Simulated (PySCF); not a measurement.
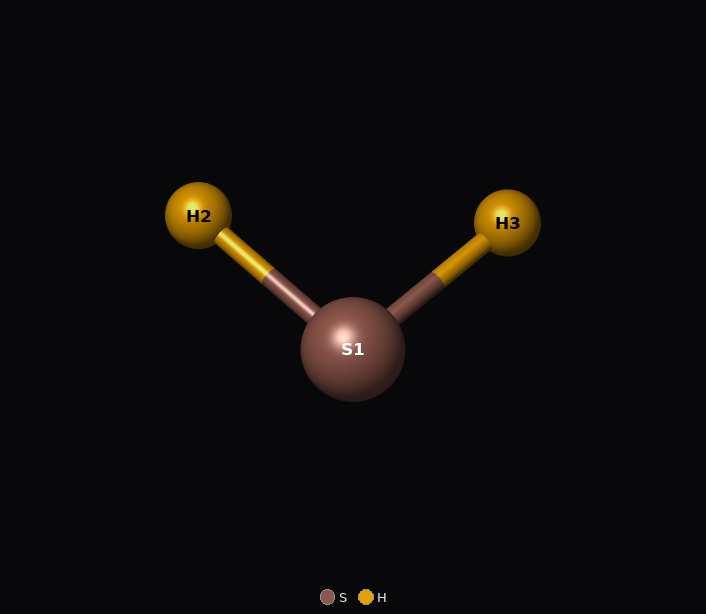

The geometry was computed by an optimisation with PBE0-D4/def2-TZVP. No frequency run is at hand to confirm it as a minimum.

List the bonds and their lengths.

| bond | length (Å) |
| --- | --- |
| S1–H2 | 1.341 |
| S1–H3 | 1.341 |

Timing: a run of the PBE0-D4/def2-TZVP relaxation behind this (3 atoms in its input) took 2.1 s (wall time) on 4 threads of Arm Neoverse V2. The host was shared, so the time is rough.
